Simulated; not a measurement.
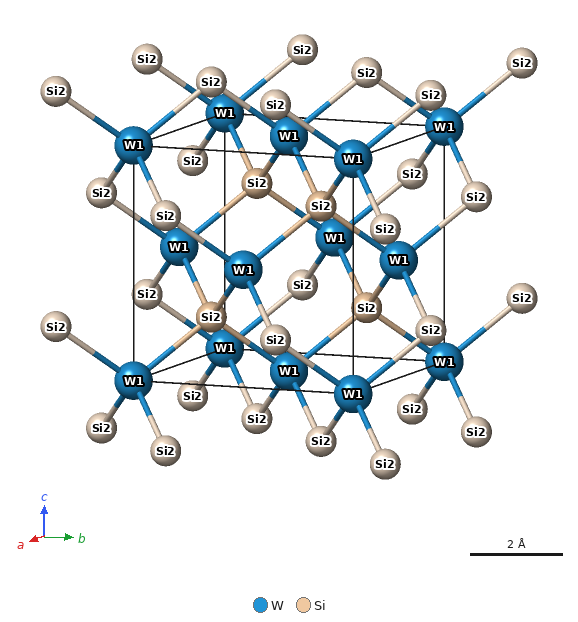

The structure (ball-and-stick view of the cell 4 times as large as that of the calculation, set on its symmetry axes, seen slightly off an axis; neighbours outside the cell are drawn fainter; atoms are numbered from 1 in the order of the input). An atom can appear more than once, as a periodic image.

# Run report: WSi, single-point calculation

The run: single-point calculation of WSi (2 atoms in the cell). Method and program: DFT, PBE, all-electron LAPW.

The input:
```yaml
crystal:
  lattice:
    - [0.0, 2.5919829552, 2.5919829552]
    - [2.5919829552, 0.0, 2.5919829552]
    - [2.5919829552, 2.5919829552, 0.0]
  atoms:
    - { symbol: W, position: [0.0, 0.0, 0.0] }
    - { symbol: Si, position: [0.25, 0.25, 0.25] }
kpoints:
  mp_grid: { grid: [0, 11, 11] }
scf:
  occupations: { method: fermi_dirac, width: 0.08 }
  max_iter: 75
hamiltonian:
  xc: pbe
  pseudopotentials: { kind: all_electron, lapw: { basis_error: 0.001 } }
output:
  forces: true
  stress: true
  eigenvalues: true
  populations: true
```

Machine: 1 thread of Arm Neoverse V1, 112 GiB of memory available, shared host.

Launch command:
```bash
dft run input.yaml --threads 1 --pin off --max-ram 2048MiB --backend cpu --events-out ev --progress --plain --runs-dir out
```

The program's output:
```
Error: invalid value for `kpoints.mp_grid.grid`: each dimension must be in 1..=255
```

What the run reported:

```tsv
quantity	value
outcome	refused by the program
space group (tolerance 0.01 Å)	F-43m (216)
```

Diagnosis:

This input holds a deliberate fault: a mesh with a zero or a mesh and a spacing (`kpoints.mp_grid.grid`). The program refused the input: “invalid value for `kpoints.mp_grid.grid`: each dimension must be in 1..=255”

Run time: the run behind this (2 atoms in its input) lasted 0.4 s of wall time on one thread of Arm Neoverse V1. The machine was shared with other jobs. The program was a development build.
